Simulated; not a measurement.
## SbHF (SMILES [F][SbH]): methods side by side

SbHF has 3 atoms, charge 0, and is taken as a doublet. As SMILES, `[F][SbH]`. The coordinates come from a PBE0-D4/def2-TZVP relaxation.

```xyz
3

F    -0.8262    1.1003   -0.3412
Sb   -0.3238   -0.7513   -0.2559
H     1.1390   -0.4137    0.5838
```

Each level gives the energy change with the Sb2–H3 bond stretched from 1.720 to 2.150 Å (eV). The values are calculated.

```csv
level,kind,program,value (eV),less FCI/STO-3G,CPU time (all runs)
USVWN5/STO-3G,LDA,unnamed code,1.07,+0.01,2.4 s
U-revPBE/STO-3G,GGA,unnamed code,0.97,-0.09,4.3 s
U-r2SCAN0/STO-3G,hybrid meta-GGA,unnamed code,1.27,+0.21,13 s
UCAM-B3LYP/STO-3G,range-separated hybrid,unnamed code,1.29,+0.23,5.6 s
UHSE06/STO-3G,range-separated hybrid,unnamed code,1.19,+0.13,5.7 s
RPA@PBE/STO-3G,RPA,unnamed code,1.05,-0.01,4.9 s
UMP2/STO-3G,perturbation theory,unnamed code,1.47,+0.41,2 s
UCCSDT(Q)/STO-3G,coupled cluster or CI,unnamed code,1.05,-0.01,3.1 s
FCI/STO-3G,exact in the basis,unnamed code,1.06,0.00,1.9 s
```

FCI/STO-3G is exact within its basis and frozen core, so for wave-function methods in that basis the difference is their error; functionals converge differently with the basis, so for them it is only a difference. All-electron rows without a relativistic Hamiltonian named are non-relativistic. The first shape isn't each level's own minimum. The values span 0.97 to 1.47 eV. Spin contamination of the reference (⟨S²⟩ at least 0.1 too high) touches UMP2/STO-3G, UCCSDT(Q)/STO-3G. All rows use very small basis sets, so none should be taken for the real molecule's value. In the correlated wave-function rows the outer d shell of Sb is correlated, in sets not made for it. Times are those of the runs behind each value, whatever else they computed, on shared processors: orders of magnitude only.

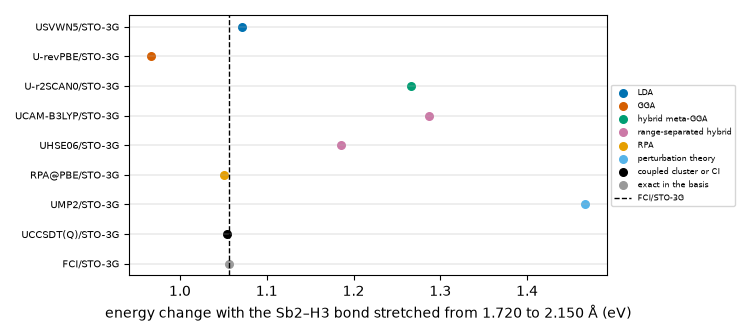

The values of the table, level by level.

Hardware for the timed runs behind this: one thread of Arm Neoverse V2. The hosts were shared, and the program was a development build.
